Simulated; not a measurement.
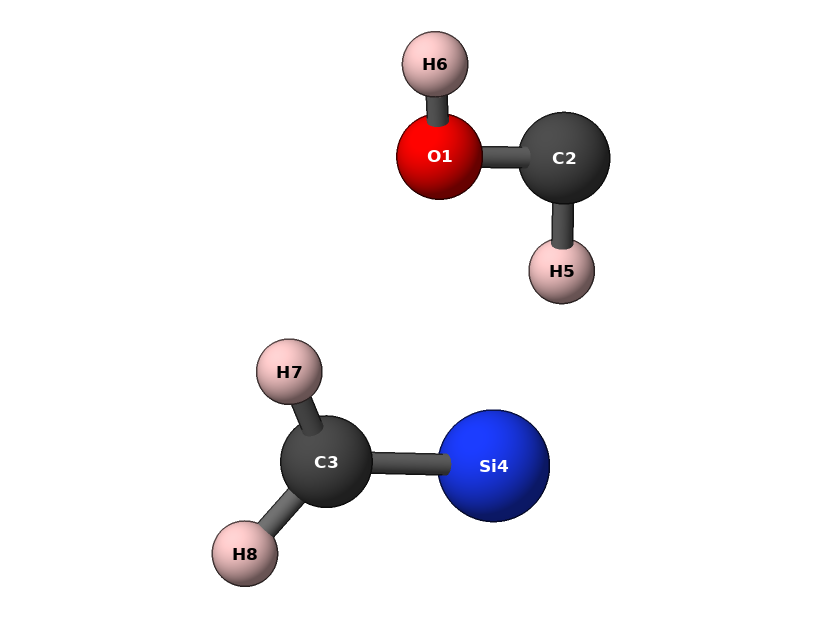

The questions are on Mulliken charges. Computed geometry: PBE-D4/def2-SVP optimisation. No frequency run is at hand to confirm it as a minimum. Method: RKS PBE-D4/def2-SVP.

Q: Which atom carries the highest charge (most positive or least negative)?

A: H6 (0.23 e).

Q: And the lowest?

A: C3 (−0.35 e).

Give the Mulliken charges atom by atom.

```tsv
atom	value (e)
O1	−0.05
C2	−0.06
C3	−0.35
Si4	0.08
H5	0.02
H6	0.23
H7	0.06
H8	0.07
```

Mulliken values depend strongly on the basis set and can even reverse the polarity of a bond.

Cost: the run behind this (8 atoms in its input) needed 60 s on 2 threads of Arm Neoverse V2. The host was shared, and the program was a development build.
